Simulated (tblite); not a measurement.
**C8H14FP: geometry, infrared bands and NMR shifts**

The runs use tblite 0.8.0 and PySCF 2.14.0, with density-fitted response routines of our own; the level of theory stands in each step. All values are computed, except where a source is named. Atoms count from 0, in the outputs and in this text.

## (1) The molecule as given

24 atoms, charge 0, multiplicity 1; geometry from: force field or distance geometry start.

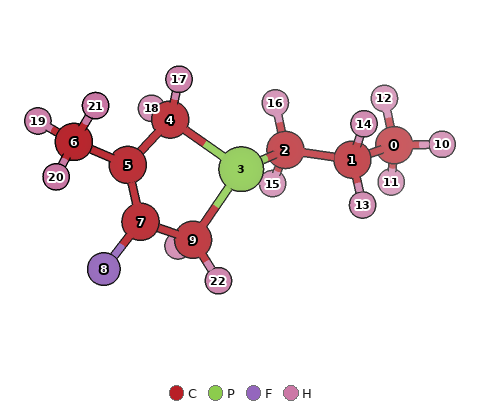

As it starts; carbon red, phosphorus green, fluorine purple, hydrogen pink, atoms numbered.

## (2) Relaxing the molecule with GFN2-xTB

Job settings and geometry (Å):

```
{"job": {"kind": "relax", "xc": "GFN2-xTB", "basis": "xTB"}, "charge": 0, "multiplicity": 1}
C      4.093100     0.473900     0.106600
C      2.748800    -0.048100     0.589600
C      1.603800     0.454400    -0.229400
P      0.059200    -0.260400     0.475700
C     -1.407400     0.913400     0.331600
C     -2.508500    -0.073500     0.135800
C     -3.933100     0.311400     0.488000
C     -2.162000    -1.212600    -0.316400
F     -3.117000    -2.232600    -0.533800
C     -0.764500    -1.489400    -0.645800
H      4.837200     0.225800     0.879900
H      4.395400    -0.032700    -0.823400
H      4.083500     1.583600     0.013500
H      2.739000    -1.146600     0.744700
H      2.601100     0.405700     1.613900
H      1.733900     0.054500    -1.260400
H      1.578200     1.563200    -0.304300
H     -1.529800     1.519100     1.216600
H     -1.297900     1.511900    -0.612400
H     -4.352700     1.033300    -0.196500
H     -4.580700    -0.553000     0.635100
H     -3.836100     0.776100     1.517800
H     -0.436600    -2.515500    -0.398700
H     -0.558800    -1.242000    -1.719100
```

Run with:

```bash
> OMP_NUM_THREADS=1 python probes_run.py task.json out
```

This one command runs all jobs of the session in turn.

**Question.** How long does this first job take on 1 thread of Arm Neoverse N1, shared host, and how much memory does it need?

About 2.6 s, with a peak of 0.18 GiB.
